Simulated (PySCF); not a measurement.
**Molecular dynamics, with input and output: BCl (part 1 of 2)**

System: BCl, SMILES [B]Cl.
Method: PW6B95/def2-SVP, RKS, dispersion D4, sfX2C (PySCF 2.14.0).

The geometry comes from this level: PBE0-D4/def2-TZVP. Figures and captions count atoms from 1; the log counts them from 0 in places.

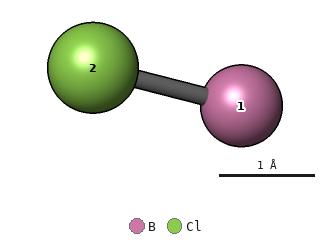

The input geometry (ball-and-stick view, seen at a tilt; atoms are numbered from 1 in the order of the input). Bond lengths as drawn: B–Cl 1.72 Å.

## Summary

| quantity | value |
| --- | --- |
| outcome | finished |
| trajectory | 40 frames kept, 38.961 fs |
| basis functions (step not recorded) | 32 |
| hardware | 1 thread of Arm Neoverse V2, 24 GiB of memory available, shared host |
| wall time | 37 s |
| peak memory | 0.24 GiB |

So short a trajectory is not equilibrated.

## Input file (input.py)
```python
# BCl
import numpy
from pyscf import gto, dft
from pyscf import md

molecule = gto.M(
    atom='''
B
Cl 1 1.71785
''',
    verbose=0,
    max_memory=1860,
    basis='def2-svp',
    charge=0,
)

mf = dft.RKS(molecule, xc='pw6b95')
mf = mf.x2c()
mf.disp = 'd4'
veloc = md.distributions.MaxwellBoltzmannVelocity(molecule, T=300, rng=numpy.random.default_rng(944))
frames = []
dyn = md.integrators.NVTBerendson(mf.nuc_grad_method().as_scanner(), dt=41.3, steps=40, veloc=veloc, T=300, taut=500, incore_anyway=True, frames=frames)
dyn.run()
print('time (au)  E_pot  E_kin  E_tot')
for f in frames:
    print('%8.1f %15.8f %12.8f %15.8f' % (f.time, f.epot, f.ekin, f.etot))
```

Run as:
```bash
OMP_NUM_THREADS=1 python input.py
```

## Log
```
x                y                z
0 B     0.0000000000     0.0000000000     0.0000000000
1 Cl     3.2462660231     0.0000000000     0.0000000000
         x                y                z
0 B    -0.0001015488    -0.0003330852    -0.0000831301
1 Cl     0.0000715087     0.0001320481     0.0000710398
         x                y                z
0 B    -0.0041789496    -0.0139348244    -0.0034778000
1 Cl     3.2492356342     0.0055243124     0.0029719949
         x                y                z
0 B    -0.0000978035    -0.0003373855    -0.0000842018
1 Cl     0.0000708343     0.0001337525     0.0000719584
         x                y                z
0 B    -0.0081271335    -0.0280355889    -0.0069968828
1 Cl     3.2521521091     0.0111143763     0.0059795012
         x                y                z
0 B    -0.0000905842    -0.0003413644    -0.0000851884
1 Cl     0.0000690333     0.0001353304     0.0000728135
         x                y                z
0 B    -0.0117040088    -0.0422928359    -0.0105546209
1 Cl     3.2549704052     0.0167665544     0.0090208002
         x                y                z
0 B    -0.0000800698    -0.0003450961    -0.0000861054
1 Cl     0.0000661761     0.0001368149     0.0000736251
         x                y                z
0 B    -0.0147776858    -0.0566990798    -0.0141487533
1 Cl     3.2576486613     0.0224781433     0.0120947590
         x                y                z
0 B    -0.0000665025    -0.0003486308    -0.0000869625
1 Cl     0.0000623502     0.0001382294     0.0000744075
         x                y                z
0 B    -0.0172272527    -0.0712477424    -0.0177771351
1 Cl     3.2601487898     0.0282469471     0.0152005821
         x                y                z
0 B    -0.0000501755    -0.0003519938    -0.0000877635
1 Cl     0.0000576555     0.0001395873     0.0000751693
         x                y                z
0 B    -0.0189447493    -0.0859320756    -0.0214374899
1 Cl     3.2624369384     0.0340708354     0.0183375523
         x                y                z
0 B    -0.0000314250    -0.0003551844    -0.0000885065
1 Cl     0.0000522015     0.0001408914     0.0000759128
         x                y                z
0 B    -0.0198369481    -0.1007441304    -0.0251271790
1 Cl     3.2644838804     0.0399473082     0.0215047771
         x                y                z
0 B    -0.0000106257    -0.0003581779    -0.0000891841
1 Cl     0.0000461057     0.0001421338     0.0000766340
         x                y                z
0 B    -0.0198270651    -0.1156738694    -0.0288430115
1 Cl     3.2662653916     0.0458731096     0.0247009612
         x                y                z
0 B     0.0000118103    -0.0003609281    -0.0000897844
1 Cl     0.0000394935     0.0001432976     0.0000773238
         x                y                z
0 B    -0.0188564503    -0.1307085481    -0.0325811248
1 Cl     3.2677626492     0.0518439444     0.0279242347
         x                y                z
0 B     0.0000354336    -0.0003633742    -0.0000902929
1 Cl     0.0000324987     0.0001443592     0.0000779688
         x                y                z
0 B    -0.0168862127    -0.1458324896    -0.0363369650
1 Cl     3.2689626582     0.0578543495     0.0311720628
         x                y                z
0 B     0.0000597593    -0.0003654500    -0.0000906943
1 Cl     0.0000252646     0.0001452916     0.0000785534
         x                y                z
0 B    -0.0138986490    -0.1610273357    -0.0401053866
1 Cl     3.2698586734     0.0638977528     0.0344412551
         x                y                z
0 B     0.0000842714    -0.0003670955    -0.0000909759
1 Cl     0.0000179433     0.0001460695     0.0000790624
         x                y                z
0 B    -0.0098982637    -0.1762727790    -0.0438808695
1 Cl     3.2704505491     0.0699667256     0.0377280759
         x                y                z
0 B     0.0001084322    -0.0003682684    -0.0000911302
1 Cl     0.0000106945     0.0001466739     0.0000794831
         x                y                z
0 B    -0.0049122953    -0.1915477047    -0.0476578350
1 Cl     3.2707449807     0.0760533978     0.0410284410
         x                y                z
0 B     0.0001316958    -0.0003689537    -0.0000911572
1 Cl     0.0000036823     0.0001470953     0.0000798074
         x                y                z
0 B     0.0010095198    -0.2068315888    -0.0514310198
1 Cl     3.2707555370     0.0821499781     0.0443381717
         x                y                z
0 B     0.0001535260    -0.0003691700    -0.0000910658
1 Cl    -0.0000029296     0.0001473370     0.0000800336
         x                y                z
0 B     0.0077959108    -0.2221059731    -0.0551958638
1 Cl     3.2705024791     0.0882493080     0.0476532704
         x                y                z
0 B     0.0001734141    -0.0003689708    -0.0000908742
1 Cl    -0.0000089834     0.0001474155     0.0000801664
         x                y                z
0 B     0.0153557451    -0.2373558495    -0.0589488706
1 Cl     3.2700123594     0.0943453818     0.0509701853
         x                y                z
0 B     0.0001908970    -0.0003684425    -0.0000906089
1 Cl    -0.0000143321     0.0001473592     0.0000802168
         x                y                z
0 B     0.0235803263    -0.2525708237    -0.0626879075
1 Cl     3.2693174207     0.1004337810     0.0542860374
         x                y                z
0 B     0.0002055722    -0.0003676984    -0.0000903036
1 Cl    -0.0000188451     0.0001472071     0.0000802014
         x                y                z
0 B     0.0323462030    -0.2677459778    -0.0664124281
1 Cl     3.2684548187     0.1065119936     0.0575987955
         x                y                z
0 B     0.0002171106    -0.0003668718    -0.0000899969
1 Cl    -0.0000224121     0.0001470053     0.0000801406
         x                y                z
0 B     0.0415183728    -0.2828823947    -0.0701236057
1 Cl     3.2674656965     0.1125796066     0.0609073914
         x                y                z
0 B     0.0002252664    -0.0003661070    -0.0000897303
1 Cl    -0.0000249470     0.0001468040     0.0000800579
         x                y                z
0 B     0.0509537762    -0.2979873353    -0.0738243737
1 Cl     3.2663941307     0.1186383751     0.0642117771
         x                y                z
0 B     0.0002298838    -0.0003655511    -0.0000895455
1 Cl    -0.0000263913     0.0001466550     0.0000799776
         x                y                z
0 B     0.0605049874    -0.3130740714    -0.0775193719
1 Cl     3.2652859788     0.1246921680     0.0675129193
         x                y                z
0 B     0.0002309012    -0.0003653452    -0.0000894827
1 Cl    -0.0000267158     0.0001466079     0.0000799239
         x                y                z
0 B     0.0700240199    -0.3281613789    -0.0812147956
1 Cl     3.2641876579     0.1307467958     0.0708127327
         x                y                z
0 B     0.0002283535    -0.0003656165    -0.0000895774
1 Cl    -0.0000259223     0.0001467079     0.0000799191
         x                y                z
0 B     0.0793661720    -0.3432726970    -0.0849181498
1 Cl     3.2631448884     0.1368097208     0.0741139503
         x                y                z
0 B     0.0002223718    -0.0003664700    -0.0000898588
1 Cl    -0.0000240438     0.0001469926     0.0000799820
         x                y                z
0 B     0.0883938438    -0.3584349587    -0.0886379084
1 Cl     3.2622014317     0.1428896533     0.0774199365
         x                y                z
0 B     0.0002131809    -0.0003679805    -0.0000903471
1 Cl    -0.0000211443     0.0001474894     0.0000801270
         x                y                z
0 B     0.0969802559    -0.3736771047    -0.0923830850
1 Cl     3.2613978403     0.1489960368     0.0807344482
         x                y                z
0 B     0.0002010952    -0.0003701857    -0.0000910518
1 Cl    -0.0000173177     0.0001482127     0.0000803624
         x                y                z
0 B     0.1050130061    -0.3890283154    -0.0961627236
1 Cl     3.2607702406     0.1551384341     0.0840613518
         x                y                z
0 B     0.0001865115    -0.0003730793    -0.0000919695
1 Cl    -0.0000126865     0.0001491619     0.0000806898
         x                y                z
0 B     0.1123973977    -0.4045160380    -0.0999853314
1 Cl     3.2603491682     0.1613258357     0.0874043096
         x                y                z
0 B     0.0001699017    -0.0003766068    -0.0000930831
1 Cl    -0.0000073995     0.0001503192     0.0000811029
         x                y                z
0 B     0.1190594763    -0.4201639428    -0.1038582887
1 Cl     3.2601584911     0.1675659413     0.0907664575
         x                y                z
0 B     0.0001518025    -0.0003806646    -0.0000943614
1 Cl    -0.0000016291     0.0001516498     0.0000815876
         x                y                z
0 B     0.1249486766    -0.4359900060    -0.1077872883
1 Cl     3.2602144708     0.1738644891     0.0941501080
         x                y                z
0 B     0.0001328040    -0.0003851036    -0.0000957598
1 Cl     0.0000044331     0.0001531027     0.0000821230
         x                y                z
0 B     0.1300399306    -0.4520049430    -0.1117758641
1 Cl     3.2605250288     0.1802247211     0.0975565208
         x                y                z
0 B     0.0001135343    -0.0003897387    -0.0000972228
1 Cl     0.0000105818     0.0001546145     0.0000826823
         x                y                z
0 B     0.1343349899    -0.4682112018    -0.1158250690
1 Cl     3.2610893103     0.1866470621     0.1009857758
         x                y                z
0 B     0.0000946418    -0.0003943624    -0.0000986880
1 Cl     0.0000166046     0.0001561148     0.0000832363
         x                y                z
0 B     0.1378629433    -0.4846026008    -0.1199333269
1 Cl     3.2618975542     0.1931290394     0.1044367638
         x                y                z
0 B     0.0000767719    -0.0003987621    -0.0001000904
1 Cl     0.0000222911     0.0001575324     0.0000837556
         x                y                z
0 B     0.1406793806    -0.5011646941    -0.1240964911
1 Cl     3.2629314356     0.1996654613     0.1079072965
         x                y                z
0 B     0.0000605379    -0.0004027368    -0.0001013677
1 Cl     0.0000274426     0.0001588011     0.0000842139
         x                y                z
0 B     0.1428644308    -0.5178756979    -0.1283080680
1 Cl     3.2641647916     0.2062487852     0.1113943034
         x                y                z
0 B     0.0000464948    -0.0004061113    -0.0001024636
1 Cl     0.0000318815     0.0001598645     0.0000845899
         x                y                z
0 B     0.1445196642    -0.5347078263    -0.1325595693
1 Cl     3.2655647140     0.2128696167     0.1148940799
         x                y                z
0 B     0.0000351148    -0.0004087458    -0.0001033319
1 Cl     0.0000354591     0.0001606795     0.0000848689
         x                y                z
0 B     0.1457641183    -0.5516288395    -0.1368409416
1 Cl     3.2670929114     0.2195172684     0.1184025524
         x                y                z
0 B     0.0000267686    -0.0004105407    -0.0001039373
1 Cl     0.0000380616     0.0001612172     0.0000850427
         x                y                z
0 B     0.1467297815    -0.5686036335    -0.1411410261
1 Cl     3.2687072256     0.2261803205     0.1219155303
```
